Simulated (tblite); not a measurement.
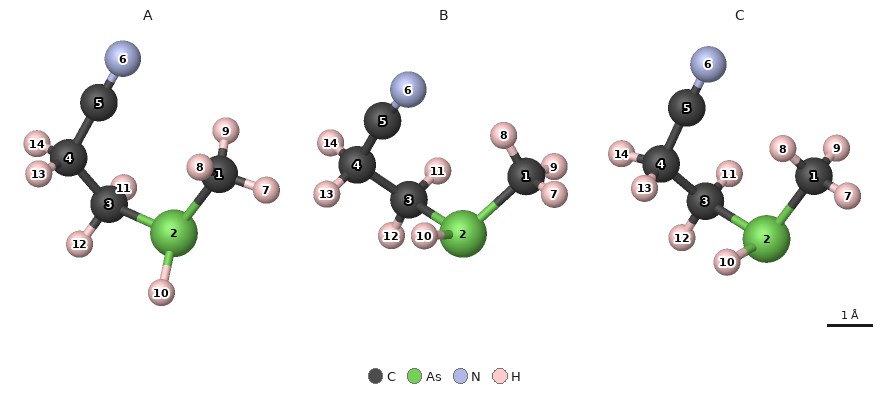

3 geometries from one relaxation of C4H8AsN (charge +1, multiplicity 2), in shuffled order. Style: ball-and-stick. Shown at a tilt.

Method: tblite 0.8.0, GFN2-xTB geometry optimisation, gas phase. 

Question: Put them in the order of the run, from the start to the converged end.

Answer: A, C, B. They are steps 0, 73, 143, at +15.8 kcal/mol, +1.55 kcal/mol relative to the last. The energy falls by 15.8 kcal/mol in 143 geometry steps. The largest move after the best rigid fit is that of H10, 1.63 Å. By element the largest moves are H 1.63 Å, N 1.11 Å, C 0.66 Å, As 0.29 Å. Among the contacts that change: As2–C3 1.910 → 2.008 Å, As2–H10 1.545 → 1.493 Å, C3–C4 1.486 → 1.530 Å, C3–H12 1.135 → 1.093 Å. Among the angles between lasting bonds that change: C3–As2–H10 115.4° → 104.1°, C1–As2–H10 114.4° → 103.9°, As2–C3–C4 118.2° → 110.2°.

The GFN2-xTB geometry optimisation behind this (14 atoms in its input) took 0.68 s on one thread of Arm Neoverse V2, with a peak memory of 0.18 GiB. The host was shared with other jobs.
